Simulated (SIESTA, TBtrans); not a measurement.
# Transport through 17 atomic layers of ZnSe(001), Se-terminated, between Ag(100) leads (relaxed at zero bias, lead layers held), part 2 of 3

Aim: how much does the transmission of 17 atomic layers of ZnSe(001), Se-terminated, between Ag(100) leads (relaxed at zero bias, lead layers held) hang on the level of theory, and what does each level cost? The current runs along the third cell vector; the first and last atoms are layers of the leads.

SIESTA 5.4.2 and TBtrans 5.4.2; PBE, numerical atomic orbitals (DZP), PseudoDojo norm-conserving files converted to PSML; other levels are named step by step (the session's first sound run).

So far. Step 2 (Relaxation with the leads held): The path lists 5 of the run's 6 geometries; the energy of the last one is missing from the table. From the first geometry to the last the energy changes by -0.141 eV. Step 3 (One principal layer of the lead): SIESTA lists orbital radii in bohr. The longest on the lead's atoms, 6.90 bohr, is 3.65 Å, so two such orbitals overlap up to 7.30 Å; the nearest atoms of layers two apart are 10.58 Å apart.

**4. The junction at zero bias, case PBE, DZP, periodic**

This step: PBE, numerical atomic orbitals (DZP), PseudoDojo norm-conserving files converted to PSML; periodic run of the junction (SIESTA 5.4.2).

System of this step: 17 atomic layers of ZnSe(001), Se-terminated, between Ag(100) leads as built, then relaxed. The cell holds 43 atoms: 26 Ag, 9 Se and 8 Zn. Its edges and angles: a = 4.150 Å, b = 4.150 Å, c = 50.944 Å, α = 90.0°, β = 90.0°, γ = 90.0°. Regions: left electrode layer, 8 atoms (8 Ag); scattering region, 27 atoms (10 Ag, 9 Se and 8 Zn); right electrode layer, 8 atoms (8 Ag). The structure's axis is c.

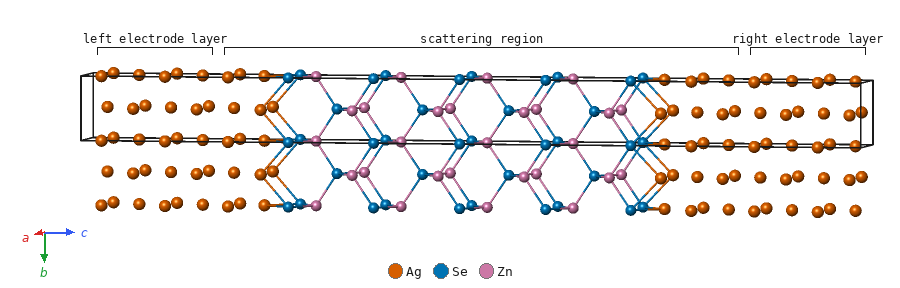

The cell of this step (silver orange, selenium blue, zinc pink). 1×2×1 cells are drawn. Some periodic images of atoms are drawn too.

The junction runs as a periodic cell, and its Hamiltonian is saved for the transmission.

The input, DEV.fdf:

```
SystemLabel DEV
NumberOfAtoms 43
NumberOfSpecies 3
%block ChemicalSpeciesLabel
  1 47 Ag
  2 34 Se
  3 30 Zn
%endblock ChemicalSpeciesLabel
LatticeConstant 1.0 Ang
%block LatticeVectors
  4.150000 0.000000 0.000000
  0.000000 4.150000 0.000000
  0.000000 0.000000 50.943762
%endblock LatticeVectors
AtomicCoordinatesFormat Ang
%block AtomicCoordinatesAndAtomicSpecies
  0.000000 0.000000 1.037500 1
  2.075000 2.075000 1.037500 1
  2.075000 0.000000 3.112500 1
  0.000000 2.075000 3.112500 1
  0.000000 0.000000 5.187500 1
  2.075000 2.075000 5.187500 1
  2.075000 0.000000 7.262500 1
  0.000000 2.075000 7.262500 1
  0.000000 -0.000000 9.305215 1
  2.075000 2.075000 9.307411 1
  2.075000 0.000000 11.285805 1
  0.000000 2.075000 11.438371 1
  -0.000000 -0.000000 13.242958 2
  2.075000 0.000000 14.662448 3
  2.075000 2.075000 16.030171 2
  -0.000000 2.075000 17.417026 3
  0.000000 0.000000 18.812349 2
  2.075000 0.000000 20.216119 3
  2.075000 2.075000 21.621820 2
  -0.000000 2.075000 23.029486 3
  0.000000 0.000000 24.433532 2
  2.075000 -0.000000 25.840093 3
  2.075000 2.075000 27.245302 2
  0.000000 2.075000 28.651248 3
  0.000000 -0.000000 30.056525 2
  2.075000 -0.000000 31.452071 3
  2.075000 2.075000 32.839900 2
  -0.000000 2.075000 34.209615 3
  -0.000000 0.000000 35.618616 2
  2.075000 -0.000000 37.427402 1
  0.000000 2.075000 37.583033 1
  0.000000 -0.000000 39.567300 1
  2.075000 2.075000 39.566138 1
  2.075000 0.000000 41.619710 1
  0.000000 2.075000 41.621368 1
  0.000000 0.000000 43.681262 1
  2.075000 2.075000 43.681262 1
  2.075000 0.000000 45.756262 1
  0.000000 2.075000 45.756262 1
  0.000000 0.000000 47.831262 1
  2.075000 2.075000 47.831262 1
  2.075000 0.000000 49.906262 1
  0.000000 2.075000 49.906262 1
%endblock AtomicCoordinatesAndAtomicSpecies
XC.Functional GGA
XC.Authors PBE
PAO.BasisSize DZP
PAO.EnergyShift 0.01 Ry
PAO.SplitNorm 0.15
Mesh.Cutoff 300 Ry
ElectronicTemperature 300 K
Spin non-polarized
MaxSCFIterations 200
SCF.MustConverge true
SCF.DM.Tolerance 0.0001
SCF.H.Tolerance 0.001 eV
SCF.Mixer.Method Pulay
SCF.Mixer.Weight 0.05
SCF.Mixer.History 10
WriteMullikenPop 1
%block kgrid.MonkhorstPack
  6 0 0 0.0
  0 6 0 0.0
  0 0 2 0.0
%endblock kgrid.MonkhorstPack
%block TS.Elecs
  Left
  Right
%endblock TS.Elecs
%block TS.Elec.Left
  HS ELEC.TSHS
  DM-init bulk
  chemical-potential Left
  semi-inf-direction -A3
  electrode-position 1
  bulk true
  Eta 0.0001 eV
  Out-of-core true
  tbt.Out-of-core false
%endblock TS.Elec.Left
%block TS.Elec.Right
  HS ELEC.TSHS
  DM-init bulk
  chemical-potential Right
  semi-inf-direction +A3
  electrode-position end -1
  bulk true
  Eta 0.0001 eV
  Out-of-core true
  tbt.Out-of-core false
%endblock TS.Elec.Right
%block TS.ChemPots
  Left
  Right
%endblock TS.ChemPots
%block TS.ChemPot.Left
  mu V/2
  contour.eq
    begin
      C-Left
      T-Left
    end
%endblock TS.ChemPot.Left
%block TS.Contour.C-Left
  part circle
  from -150.0 eV + V/2 to -10 kT + V/2
  points 40
  method g-legendre
%endblock TS.Contour.C-Left
%block TS.Contour.T-Left
  part tail
  from prev to inf
  points 10
  method g-fermi
%endblock TS.Contour.T-Left
%block TS.ChemPot.Right
  mu -V/2
  contour.eq
    begin
      C-Right
      T-Right
    end
%endblock TS.ChemPot.Right
%block TS.Contour.C-Right
  part circle
  from -150.0 eV - V/2 to -10 kT - V/2
  points 40
  method g-legendre
%endblock TS.Contour.C-Right
%block TS.Contour.T-Right
  part tail
  from prev to inf
  points 10
  method g-fermi
%endblock TS.Contour.T-Right
TS.Elecs.Neglect.Principal true
TS.Contours.Eq.Pole 2.5 eV
%block TS.Contours.nEq
  neq
%endblock TS.Contours.nEq
%block TS.Contour.nEq.neq
  part line
  from -|V|/2 - 5 kT to |V|/2 + 5 kT
  delta 0.02 eV
  method mid-rule
%endblock TS.Contour.nEq.neq
Diag.ParallelOverK true
SaveElectrostaticPotential true
DM.UseSaveDM true
SolutionMethod diagon
TS.HS.Save true
```

Command:

```
OMP_NUM_THREADS=1 mpirun -n 4 siesta DEV.fdf > periodic.scf0.out
```

The program printed:

```text
[set-up: chosen lines alone; mixer, timer, moment and ruler lines and repeats of a warning are left out throughout]
                           *  WELCOME TO SIESTA  *
reinit: Reading from file DEV.fdf
reinit: System Label: DEV
Semicore shell(s) with  8 electrons included in the valence for Ag
Semicore shell(s) with 10 electrons included in the valence for Se
Semicore shell(s) with  8 electrons included in the valence for Zn
# WARNING: This information might be incomplete!
siesta: System type = bulk
initatomlists: Number of atoms, orbitals, and projectors:     43   808   774
redata: Spin configuration                          = none
redata: Mesh Cutoff                                 =   300.0000 Ry
redata: Max. number of SCF Iter                     =      200
Total number of electrons:   798.000000
siesta: k-grid: Number of k-points = 46
Attempting to read DM from file... Failed...
InitMesh: MESH = 48 x 48 x 540 = 1244160
InitMesh: Mesh cutoff (required, used) =   300.000   310.533 Ry
[...]
iscf     Eharris(eV)        E_KS(eV)     FreeEng(eV)     dDmax    Ef(eV) dHmax(eV)
   scf:    1  -183933.355542  -184522.898490  -184522.951014  1.490663 -0.192707 72.981260
   scf:    2  -183075.043281  -184155.321053  -184155.355357  1.840761 -0.092204178.817295
   scf:    3  -184711.904315  -184665.024584  -184665.044813  2.003561 -0.514120 24.536522
   scf:    4  -184719.587527  -184699.142762  -184699.163570  0.132308 -0.724481 33.592469
   scf:    5  -184761.416301  -184755.186677  -184755.200328  0.341532 -1.436709 43.624309
   scf:    6  -184819.336093  -184800.808835  -184800.823505  0.154663 -1.749267 16.229818
   scf:    7  -184824.791280  -184813.966735  -184813.980532  0.134206 -1.973963 11.695907
   scf:    8  -184824.526565  -184820.328744  -184820.345607  0.124356 -2.177198  6.414938
   scf:    9  -184821.896851  -184821.305501  -184821.322246  0.036243 -2.217279  3.501760
   scf:   10  -184821.499321  -184821.438288  -184821.454778  0.016449 -2.225219  2.899165
   scf:   11  -184821.566859  -184821.538147  -184821.554201  0.018237 -2.215580  0.978917
   scf:   12  -184821.560380  -184821.564676  -184821.580562  0.014667 -2.209827  0.908717
   scf:   13  -184821.560466  -184821.573463  -184821.589638  0.008614 -2.227314  0.308538
   scf:   14  -184821.573887  -184821.580823  -184821.596792  0.011832 -2.229299  0.406700
   scf:   15  -184821.583783  -184821.584838  -184821.600925  0.005884 -2.260402  0.223072
   scf:   16  -184821.587162  -184821.586363  -184821.602432  0.001866 -2.261847  0.117321
   scf:   17  -184821.586729  -184821.586652  -184821.602706  0.001581 -2.264464  0.098332
   scf:   18  -184821.586929  -184821.586833  -184821.602886  0.000852 -2.267381  0.049734
   scf:   19  -184821.586997  -184821.586940  -184821.602997  0.001358 -2.271112  0.026974
   scf:   20  -184821.586964  -184821.586954  -184821.603012  0.000261 -2.271879  0.014080
   scf:   21  -184821.586977  -184821.586967  -184821.603028  0.000174 -2.272404  0.009551
   scf:   22  -184821.586973  -184821.586971  -184821.603035  0.000119 -2.272736  0.003410
   scf:   23  -184821.586971  -184821.586971  -184821.603036  0.000087 -2.272903  0.003552
   scf:   24  -184821.586970  -184821.586970  -184821.603038  0.000154 -2.273260  0.002138
   scf:   25  -184821.586971  -184821.586970  -184821.603039  0.000027 -2.273328  0.001915
   scf:   26  -184821.586970  -184821.586971  -184821.603039  0.000062 -2.273284  0.001090
   scf:   27  -184821.586970  -184821.586970  -184821.603040  0.000020 -2.273280  0.000818
SCF Convergence by DM+H criterion
max |DM_out - DM_in|         :     0.0000203632
max |H_out - H_in|      (eV) :     0.0008175088
SCF cycle converged after 27 iterations
[...]
siesta: E_KS(eV) =          -184821.5870
[...]
Max    0.095091    constrained
[...]
siesta: Final energy (eV):
siesta:  Band Struct. =  -27597.903439
siesta:       Kinetic =   76947.087556
siesta:       Hartree =  165910.246891
siesta:         Edftu =       0.000000
siesta:       Eso     =       0.000000
siesta:    Ext. field =       0.000000
siesta:         Exch. =  -25759.168329
siesta:         Corr. =   -1455.772513
siesta:     Bulk bias =       0.000000
siesta:   Exch.-corr. =  -27214.940841
siesta:  Ion-electron = -412960.470365
siesta:       Ion-ion =   12496.489789
siesta:       Ekinion =       0.000000
siesta: D3 dispersion =       0.000000
siesta:         Total = -184821.586970
siesta:         Fermi =      -2.273280
[...]
WARNING: BASIS_ENTHALPY and BASIS_HARRIS_ENTHALPY files are deprecated. They will be removed in future releases.
[...]
Job completed
Job completed
```

Wall time 16 min (4 MPI ranks of Arm Neoverse V1, shared host); peak memory 1.6 GiB.

This step gave:

```
free energy  : -184821.6030 eV
Fermi energy : -2.273 eV
orbitals     : 808
lead step    : -0.01820 eV
```

This run is periodic; the leads' self-energies come in only at the next step. Counted from each run's Fermi level, the end layer's on-site energies lie 0.018 eV from those of the bulk electrode, a small step on average.

**5. Transmission at zero bias, case PBE, DZP, periodic**

This step: PBE, numerical atomic orbitals (DZP), PseudoDojo norm-conserving files converted to PSML; Hamiltonian of the periodic cell between leads' self-energies (TBtrans 5.4.2).

T(E) comes from the Green function of the saved Hamiltonian with both leads attached, energy by energy.

The input, TBT.fdf:

```
TS.Voltage 0 eV
TBT.HS DEV.TSHS
%block TBT.k
  12 0 0 0.0
  0 12 0 0.0
  0 0 1 0.0
%endblock TBT.k
%block TBT.Contour.line
  from -1.02 eV to 1.02 eV
  delta 0.04 eV
  method mid-rule
%endblock TBT.Contour.line
TBT.T.Bulk true
TBT.DOS.Gf true
TBT.T.Eig 0
TBT.Elecs.Eta 0.0001 eV
%include DEV.fdf
```

Command:

```
OMP_NUM_THREADS=1 mpirun -n 4 tbtrans TBT.fdf > periodic.tbt0.out
```

The program printed:

```text
[set-up: chosen lines alone; mixer, timer, moment and ruler lines and repeats of a warning are left out throughout]
                           *  WELCOME TO TBtrans  *
reinit: Reading from file TBT.fdf
reinit: System Label: DEV
tbt: Number of transport k-points = 74
tbt: Electronic temperature (reference)             =  300.0000 K
tbt: No applied bias
tbt:           >> Electrodes <<
tbt: >> Left
tbt:   Chemical shift                               =    0.000000 eV
tbt:   Electronic temperature                       =  300.000000 K
tbt:   Electrode self-energy imaginary Eta          =  0.1000E-03 eV
tbt: >> Right
tbt:   Chemical shift                               =    0.000000 eV
tbt:   Electronic temperature                       =  300.000000 K
tbt:   Electrode self-energy imaginary Eta          =  0.1000E-03 eV
ts:              >> TBtrans contour <<
 Left principal cell is perfect!
 Right principal cell is perfect!
Region (27): [A]-device
  [ 9 -- 35 ]
  [ 1 -- 8 ]
  [ 9 -- 14 ]
  [ 36 -- 43 ]
  [ 29 -- 35 ]
Region (6): [TRI] device region
tbt: [memory] sum of electrode and sparse: 12.857 MB
tbt: Estimated file size of DEV.TBT.nc: 11.686 MB
[...]
Currents (ensure entire Fermi function window):
Left -> Right, V [V] / I [A]:  0.00000     V /  0.00000     A
Left -> Right, V [V] / P [W]:  0.00000     V /  0.00000     W
```

Run time: 7.5 min. Hardware: 4 MPI ranks; peak memory 0.24 GiB.

Numbers from this step:

```yaml
transmission_at_the_fermi_level: 4.38e-4
open_channels_of_the_lead: 1.840
conductance: 4.48e-4 G₀
conductance_per_area: 2.02e11 S/m²
thermopower: -22.17 μV/K
```

One spin. Table of transmission by energy, zero at the Fermi level:

```
energy (eV)  transmission
     -1.000       0.00242
     -0.920        0.0170
     -0.840       0.00110
     -0.680        5.1e-4
     -0.520        3.4e-4
     -0.400        2.9e-4
     -0.240        2.9e-4
     -0.080        3.6e-4
      0.000        4.4e-4
      0.080        5.7e-4
      0.240       0.00123
      0.400       0.00369
      0.520       0.00723
      0.680       0.00795
      0.840        0.0299
      0.880        0.0301
      1.000        0.0191
```

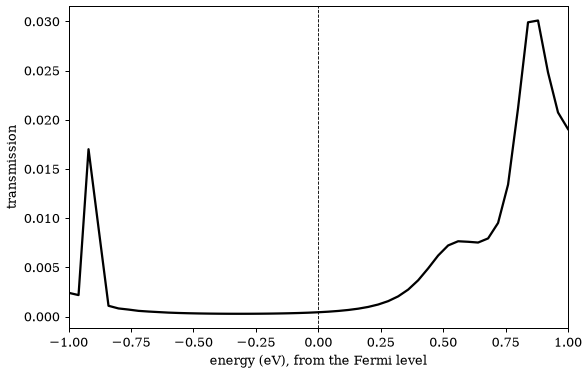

Transmission against energy.

At the mean Fermi level; k in fractions of b1, b2. Transmission by k, the first 40 of 74 rows:

```
      k1       k2    weight         t
 -0.4167        0   0.01389   3.42e-5
 -0.3333        0   0.01389   2.36e-5
   -0.25        0   0.01389   1.75e-5
 -0.1667        0   0.01389   4.42e-6
-0.08333        0   0.01389  0.001241
       0        0  0.006944    0.0576
     0.5        0  0.006944   3.42e-5
 -0.4167  0.08333   0.01389   4.00e-6
 -0.3333  0.08333   0.01389   3.16e-6
   -0.25  0.08333   0.01389   3.19e-6
 -0.1667  0.08333   0.01389  8.12e-11
-0.08333  0.08333   0.01389   4.05e-6
       0  0.08333   0.01389  0.001243
 0.08333  0.08333   0.01389   4.05e-6
  0.1667  0.08333   0.01389  8.12e-11
    0.25  0.08333   0.01389   3.19e-6
  0.3333  0.08333   0.01389   3.16e-6
  0.4167  0.08333   0.01389   4.00e-6
     0.5  0.08333   0.01389   3.87e-6
 -0.4167   0.1667   0.01389   4.38e-9
 -0.3333   0.1667   0.01389   1.15e-8
   -0.25   0.1667   0.01389   2.60e-8
 -0.1667   0.1667   0.01389   9.19e-8
-0.08333   0.1667   0.01389  1.16e-10
       0   0.1667   0.01389   4.39e-6
 0.08333   0.1667   0.01389  1.16e-10
  0.1667   0.1667   0.01389   9.19e-8
    0.25   0.1667   0.01389   2.60e-8
  0.3333   0.1667   0.01389   1.15e-8
  0.4167   0.1667   0.01389   4.38e-9
     0.5   0.1667   0.01389   3.33e-9
 -0.4167     0.25   0.01389   6.67e-9
 -0.3333     0.25   0.01389   2.74e-9
   -0.25     0.25   0.01389   1.30e-9
 -0.1667     0.25   0.01389   2.54e-8
-0.08333     0.25   0.01389   3.08e-6
       0     0.25   0.01389   1.70e-5
 0.08333     0.25   0.01389   3.08e-6
  0.1667     0.25   0.01389   2.54e-8
    0.25     0.25   0.01389   1.30e-9
```

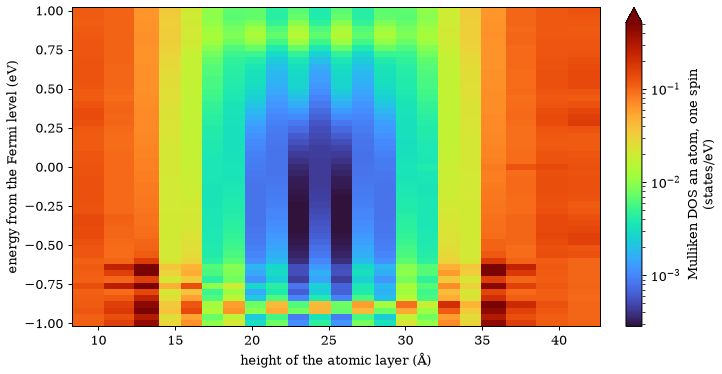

Mulliken DOS an atom, one spin over height of the atomic layer and energy from the Fermi level.

One spin. Table of open channels of the lead by energy, zero at the Fermi level:

```
energy (eV)  open channels of the lead
     -1.000                       1.53
     -0.800                       1.67
     -0.600                       1.67
     -0.400                       1.76
     -0.200                       1.84
      0.000                       1.84
      0.200                       1.81
      0.400                       1.98
      0.600                       1.92
      0.800                       1.98
      1.000                       1.92
```

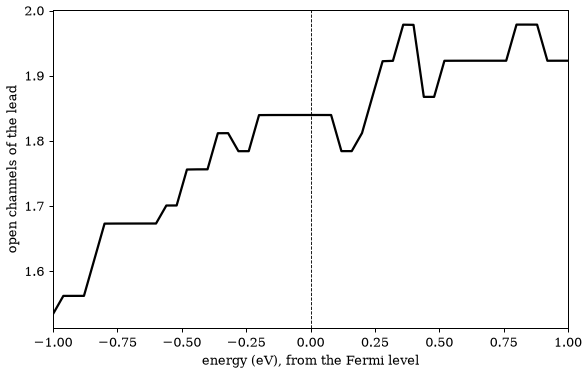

Open channels of the lead, plotted against energy.

One spin; device region. The density of states, device by energy, zero at the Fermi level; read off at these points:

```
energy (eV)  density of states, device (states/eV)
     -1.000                                   2.44
     -0.880                                   3.38
     -0.760                                   3.42
     -0.640                                   3.97
     -0.520                                   1.44
     -0.400                                   1.54
     -0.280                                   1.40
     -0.160                                   1.43
     -0.040                                   1.41
      0.000                                   1.48
      0.040                                   1.38
      0.160                                   1.30
      0.280                                   1.51
      0.400                                   1.38
      0.520                                   1.43
      0.640                                   1.43
      0.760                                   1.43
      0.880                                   1.44
      1.000                                   1.42
```

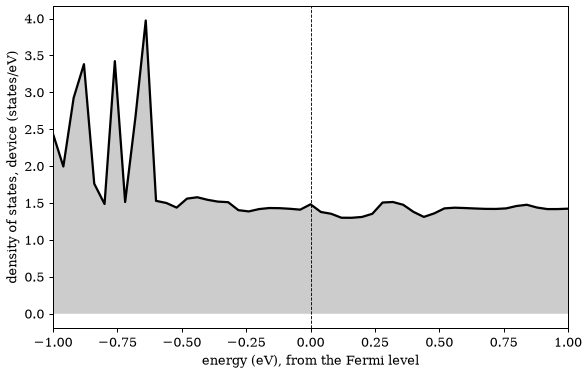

Density of states, device against energy.

The conductance is 4.5e-4 G0. The thermopower is negative, since T(E) rises through the Fermi level. A single transverse k-point gives 91 % of T at the Fermi level, so the value hangs on the mesh. By hand: With G0 = 2e²/h = 77.48 µS, G = 4.5e-4 × 77.48 µS = 0.0347 µS, a resistance of 28.8 MΩ a cell. Mott's formula S = −(π²k²T/3e) d ln T/dE has the factor 7.33 µV/K × eV at 300 K; T(−0.05 eV) = 3.85e-4 and T(+0.05 eV) = 5.14e-4 give a slope of 2.89 per eV and S ≈ -21.2 µV/K, against -22.2 from the full integral. Per area that is a resistance of 4.96 Ω µm². The largest transmission lies at normal incidence, 0.058.

**6. The junction at zero bias, case basis SZP**

This step: PBE, numerical atomic orbitals (SZP), PseudoDojo norm-conserving files converted to PSML; periodic run of the junction (SIESTA 5.4.2).

Changed here: basis SZP. A smaller basis is cheaper as a rule and a larger one more complete; the conductance shows what that is worth. The electrode was run again at this level first.

DEV.fdf: that of step 4 with these lines changed.

```diff
@@ -62,3 +62,3 @@
 XC.Authors PBE
-PAO.BasisSize DZP
+PAO.BasisSize SZP
 PAO.EnergyShift 0.01 Ry
```

Command:

```
OMP_NUM_THREADS=1 mpirun -n 4 siesta DEV.fdf > szp.scf0.out
```

The program printed:

```text
[...]
initatomlists: Number of atoms, orbitals, and projectors:     43   568   774
siesta: k-grid: Number of k-points = 46
Attempting to read DM from file... Failed...
InitMesh: MESH = 48 x 48 x 540 = 1244160
[...]
iscf     Eharris(eV)        E_KS(eV)     FreeEng(eV)     dDmax    Ef(eV) dHmax(eV)
[...]
scf:   29  -184808.778146  -184808.778144  -184808.795866  0.000068 -2.145428  0.002737
   scf:   30  -184808.778145  -184808.778144  -184808.795866  0.000037 -2.145319  0.002379
   scf:   31  -184808.778145  -184808.778144  -184808.795866  0.000012 -2.145293  0.001877
   scf:   32  -184808.778145  -184808.778145  -184808.795867  0.000011 -2.145238  0.000977
[...]
SCF Convergence by DM+H criterion
max |DM_out - DM_in|         :     0.0000114913
max |H_out - H_in|      (eV) :     0.0009765545
SCF cycle converged after 32 iterations
siesta:         Total = -184808.778145
siesta:         Fermi =      -2.145238
Job completed
```

It took 6.4 min on 4 MPI ranks; peak memory 1.3 GiB.

Numbers from this step:

```yaml
free_energy: -184808.7959 eV
fermi_energy: -2.145 eV
orbitals: 568
lead_step: -0.01899 eV
```

Counted from each run's Fermi level, the end layer's on-site energies lie 0.019 eV from those of the bulk electrode, a small step on average.

(Continued in part 3 of 3.)

[Logs are printed without paths, hosts, clocks, repeated set-up lines and the standing remarks that a program may print on its own settings, such as how far it seeks lower states.]

[Hosts, paths, dates, database ids (printed as entryN), source tags and the programs' standing remarks are cut or masked in the printed files.]

[The hand estimate by Mott's formula is printed only where it lies within 25 % of the full integral.]
